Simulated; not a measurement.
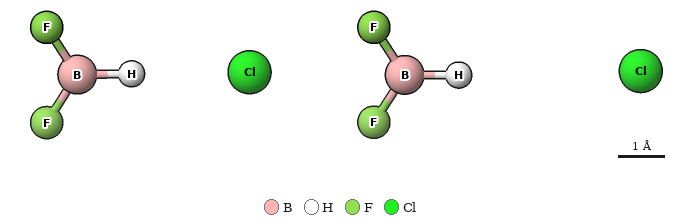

Two geometries of BHClF$_{2}$ (multiplicity 2), drawn at one scale. One is the start of a relaxation, the other its converged end. A ball-and-stick model, seen from a free direction.

Level of theory: UHF/6-31G*. Set-up: collinear spin; force threshold 0.03 eV/Å; at most 50 steps.

Which of the two is the end point?

Answer. The right one is the relaxed one. The run was meant to prepare an end point of a later path (reaction) calculation, from a guessed geometry; whether the relaxed structure still is that end point isn't judged here. The energy falls by 0.057 eV in 14 accepted moves (16 points after the start). The largest force component goes from 0.28 to 0.025 eV/Å. The line search rejected the trial steps at points 6, 13 of the run, counted from 0. The atom that moves furthest after the best rigid fit is the Cl atom (1.12 Å). Largest moves by element: Cl 1.12 Å, H 0.29 Å, F 0.28 Å, B 0.28 Å. Among the contacts that change: B–H 1.186 → 1.180 Å.

Limits of the set-up: the start holds two separate molecules, 2.6 Å apart at their closest, whose relative position is a soft coordinate and is computed without a dispersion correction; Hartree-Fock leaves out electron correlation.

The run behind this (5 atoms in its input) took 26 s of wall time on one thread of Arm Neoverse V2, with a peak memory of 0.16 GiB. Command: `dft run input.yaml --threads 1 --pin off --max-ram 2048MiB --backend cpu --events-out ev --progress --plain --runs-dir out`. The host was shared, so the time is rough. The program was a development build.
